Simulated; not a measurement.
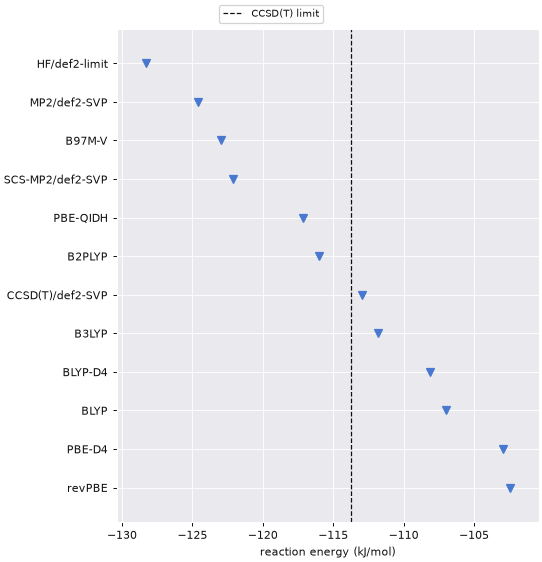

Electronic reaction energy of CH₇AlBN (CN[BH][AlH2]) + HBr (Br) → CH₅BBrN (CNBBr) + AlH₃ ([AlH3]) (SMILES in brackets) at several levels (functionals in def2-TZVPP unless a basis is named), isolated molecules at PBE0-D4 triple-zeta geometries, minima by their frequencies, no zero-point or thermal terms. The line is frozen-core CCSD(T) at the basis limit (MP2 extrapolated from triple and quadruple zeta, plus CCSD(T) less MP2 in a smaller set). PBE-QIDH and B2PLYP hold a correlation term that converges slowly with the basis, so part of the distance to the limit is basis error. No dispersion term is added to PBE-QIDH, B2PLYP, B3LYP, BLYP and revPBE. The distance of MP2/def2-SVP, SCS-MP2/def2-SVP and CCSD(T)/def2-SVP to the limit includes basis error.

Q: What do zero-point energy and temperature add?

A: Zero-point change 0.8 kJ/mol; at 298.15 K and 1 bar the CCSD(T) limit plus thermal terms gives an enthalpy of reaction of −114.8 and a free energy of −112.1 kJ/mol (harmonic PBE0-D4 modes, ideal gas).

Q: Give the values.

A:
```csv
level,kJ/mol,less CCSD(T) limit
HF/def2-limit,−128.3,−14.6
MP2/def2-SVP,−124.6,−10.9
B97M-V,−123.0,−9.2
SCS-MP2/def2-SVP,−122.1,−8.4
PBE-QIDH,−117.2,−3.4
B2PLYP,−116.0,−2.3
CCSD(T)/def2-SVP,−112.9,0.8
B3LYP,−111.8,1.9
BLYP-D4,−108.1,5.6
BLYP,−107.0,6.8
PBE-D4,−102.9,10.8
revPBE,−102.5,11.3
CCSD(T) limit,−113.7,0.0
```

Note: no scalar relativity up to krypton; outer-core shells are correlated without core-valence functions, which makes the correlated values less sure; one conformer of each flexible molecule.
